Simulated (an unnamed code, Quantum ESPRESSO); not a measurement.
# Thickness dependence of 1T-SiSe2, part 6 of 8

Aim: screening, gap and ionisation potential of 1T-SiSe2 against the number of layers.

Quantum ESPRESSO 7.5; plane-wave DFT, PBE, PseudoDojo norm-conserving pseudopotentials; geometry by the unnamed code with PAW datasets.

So far. Step 13 (Potential by pp.x, 2 layers): The slope in the vacuum is 0.100 eV/Å for an applied 0.10 V/Å, as it should be. Step 14 (Bands along a path, 2 layers: no field): Along this path the valence top lies between Γ and M and the conduction bottom at M.

## Step 16: Relaxation with the unnamed code, 3 layers

Level of this step: plane-wave DFT, PBE-D3(BJ), unnamed-code PAW (unnamed code).

System of this step: 1T-SiSe2, 3 layers, AA stacking. The cell holds 9 atoms: 6 Se and 3 Si. Cell: a = 3.510 Å, b = 3.510 Å, c = 29.024 Å, α = 90.0°, β = 90.0°, γ = 120.0°. It derives from SiSe2. Vacuum lies along c.

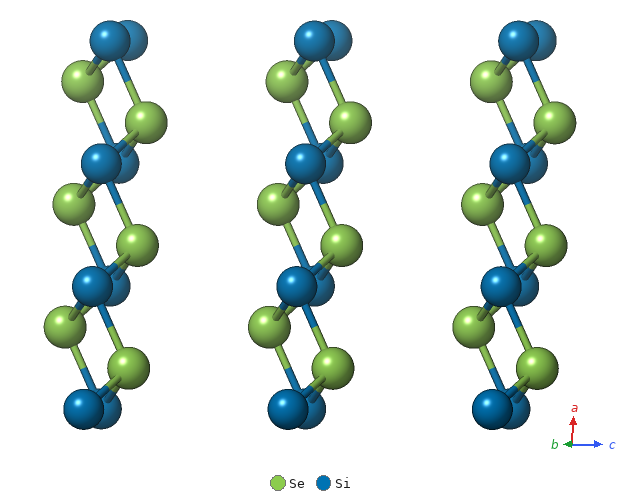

The cell of this step (selenium green, silicon blue). 3×1×1 cells are drawn. Some periodic images of atoms are drawn too.

Contents of input.yaml:

```yaml
crystal:
  lattice:
    - [3.51, 0.0, 0.0]
    - [-1.755, 3.0397491673, 0.0]
    - [0.0, 0.0, 29.0241493342]
  atoms:
    - { symbol: Se, position: [0.6666666667, 0.3333333333, 0.2928595737] }
    - { symbol: Si, position: [0.0, 0.0, 0.3240069082] }
    - { symbol: Se, position: [0.3333333333, 0.6666666667, 0.3551542427] }
    - { symbol: Se, position: [0.6666666667, 0.3333333333, 0.4688526655] }
    - { symbol: Si, position: [0.0, 0.0, 0.5] }
    - { symbol: Se, position: [0.3333333333, 0.6666666667, 0.5311473345] }
    - { symbol: Se, position: [0.6666666667, 0.3333333333, 0.6448457573] }
    - { symbol: Si, position: [0.0, 0.0, 0.6759930918] }
    - { symbol: Se, position: [0.3333333333, 0.6666666667, 0.7071404263] }
kpoints:
  mp_grid: { grid: [12, 12, 1] }
hamiltonian:
  xc: pbe
  dispersion: d3bj
scf:
  occupations: { method: fermi_dirac, width: 0.05 }
  convergence: { dr2_threshold: 1.0e-08 }
efield:
  axis: 3
  dipole_correction: true
  ramp_position: 0.97
  ramp_width: 0.04
relax:
  f_tol: 0.01
  cell: { fix: [c, alpha, beta] }
output:
  write_potential: true
  write_density: true
  volumetric_format: npy
```

Started as:

```bash
$ dft run input.yaml --threads 4 --pin off --max-ram 16384MiB --backend cpu --events-out ev --progress --plain --runs-dir out
```

Numbers of over 12 decimals in the logs are rounded to 6 here.

What it wrote:

```text
[...]
Crystal: 9 atoms, lattice volume = 309.674 Å³
Basis set: ecut = 420 eV, 6007 PW (Γ), exchange–correlation on 48×48×400 points (8 copies of the dense FFT grid, shifted against one another)
Bands: 65, of which v1, the nominal top of the filled ones, is band 54 counted from 1 (53 counted from 0)
Symmetry: 6 space group operations
k-points: 19 of 144 (time reversal used)
[...]
SCF iter   1: F=—  HF=-34716.859185 eV  |F-HF|=—  |Δ(HF+E_count)|=         —  Δρ=3.53e-3  dr2=4.89e-2  ethr=1.77e-3  p=-0.000 e·Å  D=-1.01e-4 V/Å  ΔV_dip=0.00 eV  dr2_dipole=6.44e-7  V_vac-E_F(+/−)=4.14/4.14 eV  ⟨swp⟩=8.8  Hψ=5809  notcnv=0  defer=7
[...]
SCF iter   9: F=-34716.850558 eV  HF=-34716.850558 eV  |F-HF|=3.17e-9  |Δ(HF+E_count)|=   2.96e-8  Δρ=8.29e-7  dr2=4.12e-9  ethr=9.26e-12  p=0.000 e·Å  D=6.40e-7 V/Å  ΔV_dip=-0.00 eV  dr2_dipole=3.72e-11  V_vac-E_F(+/−)=4.35/4.35 eV  ⟨swp⟩=10.6  Hψ=8909  notcnv=0
SCF 1 converged in 9 iterations: F = -34716.850558 eV  dr2 = 4.12e-9
[...]
relax step   1: F+E_penalty+E_count = -34716.85055845 eV  Δ(F+E_penalty+E_count) = +0.000e0 eV  max|allowed force component| = 6.828e0 eV/Å  Δτ_max = 0.0000 Å  P = +22.520 GPa  Ω = 309.674 Å³  fix = [c, alpha, beta]  reactions: c +18.948 GPa  (9 SCF iters, accepted)
Crystal: 9 atoms, lattice volume = 322.292 Å³
Basis set: ecut = 420 eV, 6175 PW (Γ), exchange–correlation on 48×48×400 points (8 copies of the dense FFT grid, shifted against one another)
[...]
SCF iter   9: F=-34724.039800 eV  HF=-34724.039800 eV  |F-HF|=4.44e-10  |Δ(HF+E_count)|=   2.34e-9  Δρ=4.92e-7  dr2=1.06e-9  ethr=9.26e-12  p=0.000 e·Å  D=2.40e-7 V/Å  ΔV_dip=-0.00 eV  dr2_dipole=1.30e-13  V_vac-E_F(+/−)=4.99/4.99 eV  ⟨swp⟩=9.2  Hψ=8207  notcnv=0
SCF 2 converged in 9 iterations: F = -34724.039800 eV  dr2 = 1.06e-9
[...]
relax step   2: F+E_penalty+E_count = -34724.03979994 eV  Δ(F+E_penalty+E_count) = -7.189e0 eV  max|allowed force component| = 3.699e0 eV/Å  Δτ_max = 0.1948 Å  P = +8.777 GPa  Ω = 322.292 Å³  energy of the carried Pulay correction = -9.282e-4 eV  fix = [c, alpha, beta]  reactions: c +12.275 GPa  (9 SCF iters, accepted)
Crystal: 9 atoms, lattice volume = 316.700 Å³
Basis set: ecut = 420 eV, 6103 PW (Γ), exchange–correlation on 48×48×400 points (8 copies of the dense FFT grid, shifted against one another)
[...]
SCF iter   8: F=-34726.854213 eV  HF=-34726.854213 eV  |F-HF|=4.85e-9  |Δ(HF+E_count)|=   3.37e-8  Δρ=9.55e-7  dr2=8.14e-9  ethr=9.26e-12  p=0.000 e·Å  D=3.39e-7 V/Å  ΔV_dip=-0.00 eV  dr2_dipole=4.71e-13  V_vac-E_F(+/−)=5.15/5.15 eV  ⟨swp⟩=8.5  Hψ=8418  notcnv=0
SCF 3 converged in 8 iterations: F = -34726.854213 eV  dr2 = 8.14e-9
[...]
relax step   3: F+E_penalty+E_count = -34726.85421277 eV  Δ(F+E_penalty+E_count) = -2.814e0 eV  max|allowed force component| = 1.622e0 eV/Å  Δτ_max = 0.1945 Å  P = +3.479 GPa  Ω = 316.700 Å³  energy of the carried Pulay correction = -5.214e-4 eV  fix = [c, alpha, beta]  reactions: c +7.482 GPa  (8 SCF iters, accepted)
[... from here on, the SCF cycles and remarks between the steps are left out ...]
relax step   4: F+E_penalty+E_count = -34727.36134349 eV  Δ(F+E_penalty+E_count) = -5.071e-1 eV  max|allowed force component| = 2.630e-1 eV/Å  Δτ_max = 0.1951 Å  P = +1.538 GPa  Ω = 310.441 Å³  energy of the carried Pulay correction = -5.749e-5 eV  fix = [c, alpha, beta]  reactions: c +3.587 GPa  (8 SCF iters, accepted)
relax step   5: F+E_penalty+E_count = -34727.56590878 eV  Δ(F+E_penalty+E_count) = -2.046e-1 eV  max|allowed force component| = 1.948e-1 eV/Å  Δτ_max = 0.1950 Å  P = +0.592 GPa  Ω = 310.746 Å³  energy of the carried Pulay correction = -8.034e-5 eV  fix = [c, alpha, beta]  reactions: c +2.391 GPa  (10 SCF iters, accepted)
relax step   6: F+E_penalty+E_count = -34727.70121972 eV  Δ(F+E_penalty+E_count) = -1.353e-1 eV  max|allowed force component| = 1.780e-1 eV/Å  Δτ_max = 0.1951 Å  P = +0.190 GPa  Ω = 307.903 Å³  energy of the carried Pulay correction = +1.333e-4 eV  fix = [c, alpha, beta]  reactions: c +1.296 GPa  (9 SCF iters, accepted)
relax step   7: F+E_penalty+E_count = -34727.78569012 eV  Δ(F+E_penalty+E_count) = -8.447e-2 eV  max|allowed force component| = 7.526e-2 eV/Å  Δτ_max = 0.1961 Å  P = +0.175 GPa  Ω = 304.714 Å³  energy of the carried Pulay correction = +3.753e-4 eV  fix = [c, alpha, beta]  reactions: c +0.669 GPa  (10 SCF iters, accepted)
relax step   8: F+E_penalty+E_count = -34727.81750178 eV  Δ(F+E_penalty+E_count) = -3.181e-2 eV  max|allowed force component| = 5.710e-2 eV/Å  Δτ_max = 0.1846 Å  P = +0.206 GPa  Ω = 302.392 Å³  energy of the carried Pulay correction = +5.530e-4 eV  fix = [c, alpha, beta]  reactions: c +0.193 GPa  (9 SCF iters, accepted)
relax step   9: F+E_penalty+E_count = -34727.82123910 eV  Δ(F+E_penalty+E_count) = -3.737e-3 eV  max|allowed force component| = 2.353e-2 eV/Å  Δτ_max = 0.0612 Å  P = +0.156 GPa  Ω = 302.460 Å³  energy of the carried Pulay correction = +5.478e-4 eV  fix = [c, alpha, beta]  reactions: c +0.121 GPa  (9 SCF iters, accepted)
relax step  10: F+E_penalty+E_count = -34727.82205085 eV  Δ(F+E_penalty+E_count) = -8.118e-4 eV  max|allowed force component| = 1.325e-2 eV/Å  Δτ_max = 0.0269 Å  P = -0.000 GPa  Ω = 303.262 Å³  energy of the carried Pulay correction = +4.862e-4 eV  fix = [c, alpha, beta]  reactions: c +0.030 GPa  (9 SCF iters, accepted)
relax step  11: F+E_penalty+E_count = -34727.82208755 eV  Δ(F+E_penalty+E_count) = -3.670e-5 eV  max|allowed force component| = 8.259e-3 eV/Å  Δτ_max = 0.0113 Å  P = -0.011 GPa  Ω = 303.048 Å³  energy of the carried Pulay correction = +5.027e-4 eV  fix = [c, alpha, beta]  reactions: c -0.047 GPa  (8 SCF iters, accepted)
[...]
SCF iter   3: F=-34727.821776 eV  HF=-34727.821776 eV  |F-HF|=9.09e-10  |Δ(HF+E_count)|=   4.05e-8  Δρ=1.92e-6  dr2=5.38e-9  ethr=9.26e-12  p=0.000 e·Å  D=2.99e-6 V/Å  ΔV_dip=-0.00 eV  dr2_dipole=1.65e-9  V_vac-E_F(+/−)=5.31/5.31 eV  ⟨swp⟩=10.5  Hψ=8599  notcnv=0
SCF 12 converged in 3 iterations: F = -34727.821776 eV  dr2 = 5.38e-9
relax step  12: F+E_penalty+E_count = -34727.82177575 eV  Δ(F+E_penalty+E_count) = +3.118e-4 eV  max|allowed force component| = 8.242e-3 eV/Å  Δτ_max = 0.0000 Å  P = -0.016 GPa  Ω = 303.048 Å³  fix = [c, alpha, beta]  reactions: c -0.052 GPa  stress off target by 2.54e-3 GPa on what of the cell is left free  SCF on the basis re-selected at this cell (its energy is not comparable with the rows above)  (3 SCF iters)
[...]
WARN: The output density's exchange-correlation potential varies sharply where the density is thin. Do not read a vacuum level from v_tot or v_xc, or from such a field of the output density. On a cell that repeats whose density bears no net charge and no dipole along the vacuum's axis use v_es (v_loc + v_h of the components); under efield.dipole_correction with no amplitude use v_es + v_field, which holds any externa [...]
SCF converged after 3 iterations
Free energy (F): -34727.821776 eV
[...]
Internal energy: -34727.820666 eV  (E = F + TS)
E sigma→0 (E₀):  -34727.821221 eV
Entropy (-TS):   -0.001109 eV (-0.123 meV/atom)
Fermi energy:    3.379884 eV
Dipole field:    D = -0.000041 V/Å  (p = -0.000069 e·Å, saw-weighted, corrected)
Work function:   Φ+ = 5.3151 eV   Φ− = 5.3139 eV
[...]
--- Forces (eV/Å), atoms counted from 1 ---
  atom   1  Se     0.00000000    -0.00000000     0.00757139
  atom   2  Si    -0.00000000     0.00000000     0.00128796
  atom   3  Se     0.00000000     0.00000000    -0.00824044
  atom   4  Se     0.00000000    -0.00000000     0.00639455
  atom   5  Si     0.00000000    -0.00000000     0.00000873
  atom   6  Se     0.00000000     0.00000000    -0.00636247
  atom   7  Se     0.00000000    -0.00000000     0.00818624
  atom   8  Si     0.00000000    -0.00000000    -0.00125945
  atom   9  Se     0.00000000     0.00000000    -0.00757403
  max |Σ_I F_I| component: 1.25e-5 eV/Å
--- Stress (GPa, compression-positive) ---
        0.002539      -0.000000       0.000000
        0.000000       0.002539       0.000000
        0.000000       0.000000      -0.051608
  P = ⅓ Tr σ = -0.0155 GPa (-0.155 kbar)
--- Band table (eV; the first three rows and the last of 19) ---
  k-point 0: bands = [... 50 lower, 2.8002, 2.8002, 2.8209, 2.8209, 5.3019, 5.6647, 6.0074, 6.7133, ... 7 higher]
  k-point 1: bands = [... 50 lower, 2.6278, 3.0167, 3.0709, 3.1000, 5.9295, 6.1277, 6.2755, 7.0568, ... 7 higher]
  k-point 2: bands = [... 50 lower, 2.5696, 3.0245, 3.1033, 3.1571, 5.7083, 5.8652, 6.0043, 7.2310, ... 7 higher]
  k-point 18: bands = [... 50 lower, 1.7614, 1.7614, 2.1440, 2.1441, 4.6346, 5.0617, 5.5178, 7.9882, ... 7 higher]
--- Relaxed structure (11 steps of the walk, 11 accepted, 1 SCFs on fresh bases) ---
[...]
cell:  # Å, volume = 303.0477 Å³
    - [3.472246, 0, 0]
    - [-1.736123, 3.007053, 0]
    - [0, 0, 29.0241493342]
  atoms:
    - { symbol: Se, position: [0.666667, 0.333333, 0.242800] }
    - { symbol: Si, position: [-3.3566162492057813e-17, 0, 0.292343] }
    - { symbol: Se, position: [0.333333, 0.666667, 0.341837] }
    - { symbol: Se, position: [0.666667, 0.333333, 0.450530] }
    - { symbol: Si, position: [0, 0, 0.499999] }
    - { symbol: Se, position: [0.333333, 0.666667, 0.549468] }
    - { symbol: Se, position: [0.666667, 0.333333, 0.658164] }
    - { symbol: Si, position: [3.3567129826236383e-17, 0, 0.707658] }
    - { symbol: Se, position: [0.333333, 0.666667, 0.757200] }
```

It took 2.4 min on 4 threads of Arm Neoverse V1, shared host; peak memory 0.88 GiB.

Relaxation path:

| step | energy less that of the first step (eV) | largest force component (eV/Å) | pressure (GPa) | volume (Å³) |
| --- | --- | --- | --- | --- |
| 1 | 0.0000 | 6.8280 | 22.52 | 309.67 |
| 2 | -7.1892 | 3.6986 | 8.78 | 322.29 |
| 3 | -10.0037 | 1.6215 | 3.48 | 316.70 |
| 4 | -10.5108 | 0.2630 | 1.54 | 310.44 |
| 5 | -10.7154 | 0.1948 | 0.59 | 310.75 |
| 6 | -10.8507 | 0.1780 | 0.19 | 307.90 |
| 7 | -10.9351 | 0.0753 | 0.18 | 304.71 |
| 8 | -10.9669 | 0.0571 | 0.21 | 302.39 |
| 9 | -10.9707 | 0.0235 | 0.16 | 302.46 |
| 10 | -10.9715 | 0.0132 | 0.00 | 303.26 |
| 11 | -10.9715 | 0.0083 | -0.01 | 303.05 |
| 12* | -10.9712 | 0.0082 | -0.02 | 303.05 |

Relaxation steps marked * repeat the geometry before them on a plane-wave basis chosen anew for their cell, so energy and pressure can jump there.

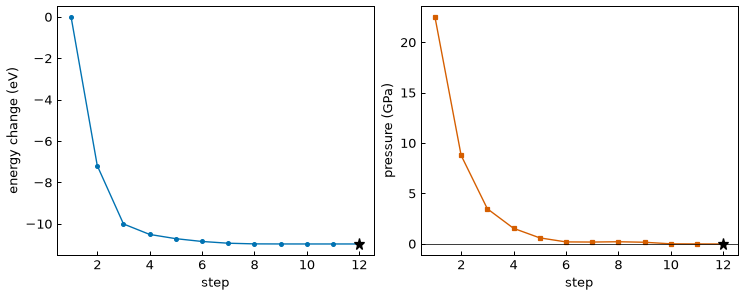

Energy and pressure along the relaxation. Stars mark steps on a basis chosen anew.

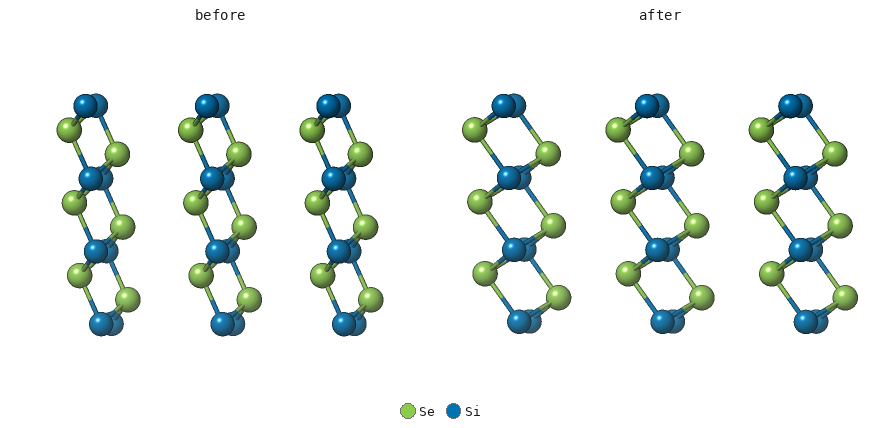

The structure before and after the relaxation, drawn at the same scale.

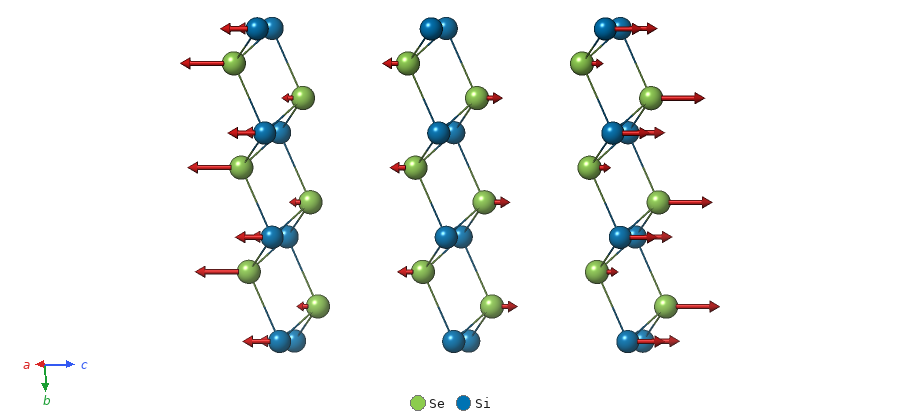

Displacements in the relaxation, scaled, measured against the changing cell; the longest in the cell stands for 1.45 Å. 1×3×1 cells are drawn. Some periodic images of atoms are drawn too.

```csv
cell as run,before,after,change
a (Å),3.510,3.472,-1.1 %
b (Å),3.510,3.472,-1.1 %
```

The atoms that moved most (Å, along periodic axes as changes of fractional coordinates times the final cell, across vacuum about the mean position):

```csv
atom,dx,dy,dz,length
Se9,0.000,0.000,1.453,1.453
Se1,0.000,0.000,-1.453,1.453
Si8,0.000,0.000,0.919,0.919
Si2,0.000,0.000,-0.919,0.919
Se4,0.000,0.000,-0.532,0.532
Se6,0.000,0.000,0.532,0.532
Se7,0.000,0.000,0.387,0.387
Se3,0.000,0.000,-0.387,0.387
```

Read from the output:

| Item | Value |
| --- | --- |
| free energy | -34727.8218 eV |
| energy at zero smearing | -34727.8212 eV |
| smearing term TS | 0.001109 eV |
| Fermi energy | 3.380 eV |
| gap by band count | 0.4012 eV |
| dipole along the normal | -6.93e-5 e·Å |
| vacuum level at the upper face over a Fermi level inside the gap | 5.315 eV |
| vacuum level at the lower face over a Fermi level inside the gap | 5.314 eV |

## Step 17: Ground state, 3 layers: no field

Level of this step: plane-wave DFT, PBE, PseudoDojo norm-conserving pseudopotentials (Quantum ESPRESSO 7.5).

Contents of n3.f0.in:

```
&control
  prefix = 'n3.f0'
  outdir = './out'
  pseudo_dir = './pseudo'
  calculation = 'scf'
  tprnfor = .true.
  tefield = .true.
  dipfield = .true.
/
&system
  ibrav = 0
  nat = 9
  ntyp = 2
  ecutwfc = 78
  ecutrho = 312
  occupations = 'smearing'
  smearing = 'fd'
  degauss = 0.004
  edir = 3
  emaxpos = 0.97
  eopreg = 0.04
  eamp = 0.0
  nbnd = 58
/
&electrons
  conv_thr = 1e-09
  mixing_beta = 0.4
  electron_maxstep = 120
  mixing_mode = 'plain'
/
ATOMIC_SPECIES
  Se  78.9710  Se.dojo-sr-pbe-0.4.1-standard.upf
  Si  28.0850  Si.dojo-sr-pbe-0.4.1-standard.upf
CELL_PARAMETERS angstrom
  3.47224577030501 -0.00000000000000 -0.00000000000000
  -1.73612288515251 3.00705304526721 0.00000000000000
  -0.00000000000000 -0.00000000000000 29.02414933420000
ATOMIC_POSITIONS crystal
  Se  0.666666666667 0.333333333333 0.242800487394
  Si  -0.000000000000 0.000000000000 0.292342621358
  Se  0.333333333333 0.666666666667 0.341837409526
  Se  0.666666666667 0.333333333333 0.450529811420
  Si  -0.000000000000 -0.000000000000 0.499998976229
  Se  0.333333333333 0.666666666667 0.549468286854
  Se  0.666666666667 0.333333333333 0.658163623282
  Si  0.000000000000 -0.000000000000 0.707658291167
  Se  0.333333333333 0.666666666667 0.757200492771
K_POINTS automatic
  12 12 1 0 0 0
```

Started as:

```bash
$ OMP_NUM_THREADS=1 mpirun -n 4 pw.x -nk 4 -in n3.f0.in > n3.f0.out
```

What it wrote:

```text
[banner, memory and clock lines left out]
Program PWSCF v.7.5 starts
[...]
number of electrons       =       108.00
     number of Kohn-Sham states=           58
     kinetic-energy cutoff     =      78.0000  Ry
     charge density cutoff     =     312.0000  Ry
[...]
number of k points=    74  Fermi-Dirac smearing, width (Ry)=  0.0040
[...]
Dense  grid:   190521 G-vectors     FFT dimensions: (  40,  40, 320)
[...]
negative rho (up, down):  2.632E-06 0.000E+00
[...]
Starting wfcs are   66 randomized atomic wfcs
[...]
negative rho (up, down):  5.523E-07 0.000E+00
[...]
estimated scf accuracy    <       0.12218433 Ry
[...]
negative rho (up, down):  1.688E-08 0.000E+00
[...]
estimated scf accuracy    <       0.02865938 Ry
[...]
estimated scf accuracy    <       0.00598936 Ry
[...]
estimated scf accuracy    <       0.00760550 Ry
[...]
estimated scf accuracy    <       0.00018344 Ry
[...]
estimated scf accuracy    <       0.00009025 Ry
[...]
estimated scf accuracy    <       0.00001003 Ry
[...]
estimated scf accuracy    <       0.00005365 Ry
[...]
estimated scf accuracy    <       0.00001287 Ry
[...]
estimated scf accuracy    <       0.00000068 Ry
[...]
estimated scf accuracy    <       0.00000018 Ry
[...]
estimated scf accuracy    <       0.00000003 Ry
[...]
estimated scf accuracy    <          3.2E-09 Ry
[...]
Total length         52.6538 bohr
[...]
estimated scf accuracy    <          1.3E-09 Ry
[...]
Computed dipole along edir(3) :
        Dipole               -0.0000 Ry au,         -0.0000 Debye
        Dipole field         -0.0000 Ry au,
        Potential amp.        0.0000 Ry
        Total length         52.6538 bohr
[...]
the Fermi energy is     3.6449 ev
!    total energy              =   -1480.42803102 Ry
     estimated scf accuracy    <          1.6E-10 Ry
     smearing contrib. (-TS)   =      -0.00012213 Ry
     internal energy E=F+TS    =   -1480.42790889 Ry
[...]
one-electron contribution =   -6260.18945756 Ry
     hartree contribution      =    3136.49297566 Ry
     xc contribution           =    -300.15853320 Ry
     ewald contribution        =    1943.42710620 Ry
     electric field correction =       0.00000000 Ry
     convergence has been achieved in  15 iterations
[...]
Total force =     0.006419     Total SCF correction =     0.000085
[...]
```

Numbers from this step:

* free energy: -20142.2495 eV
* energy at zero smearing: -20142.2486 eV
* Fermi energy: 3.645 eV
* dipole along the normal: 0 e·Å
* valence top, on the run's zero: 3.419 eV
* conduction bottom, on the run's zero: 3.821 eV
* gap by band count: 0.4025 eV

## Step 18: Potential by pp.x, 3 layers

Contents of n3.f0.pot.in:

```
&inputpp
  prefix = 'n3.f0'
  outdir = './out'
  filplot = 'n3.f0.pot.dat'
  plot_num = 11
/
```

Started as:

```bash
$ OMP_NUM_THREADS=1 mpirun -n 4 pp.x -in n3.f0.pot.in > n3.f0.pot.out
```

This step gave:

| Item | Value |
| --- | --- |
| slope of the potential above | 1.64e-4 eV/Å |
| upper vacuum line continued to the top atoms, over the valence top | 5.558 eV |
| slope of the potential below | -8.19e-5 eV/Å |
| lower vacuum line continued to the bottom atoms, over the valence top | 5.559 eV |
| vacuum level at the upper face over the valence top of the mesh | 5.559 eV |
| vacuum level at the lower face over the valence top of the mesh | 5.559 eV |

(Continued in part 7 of 8.)

[Logs are printed without paths, hosts, clocks, repeated set-up lines and the standing remarks that a program may print on its own settings, such as how far it seeks lower states.]

[Hosts, paths, dates, database ids (printed as entryN), source tags and the programs' standing remarks are cut or masked in the printed files.]

[Maps of the electrostatic potential energy from the unnamed code leave out the sawtooth potential of an applied field or a dipole correction, so their vacuum need not be flat; planar profiles and work functions include it.]
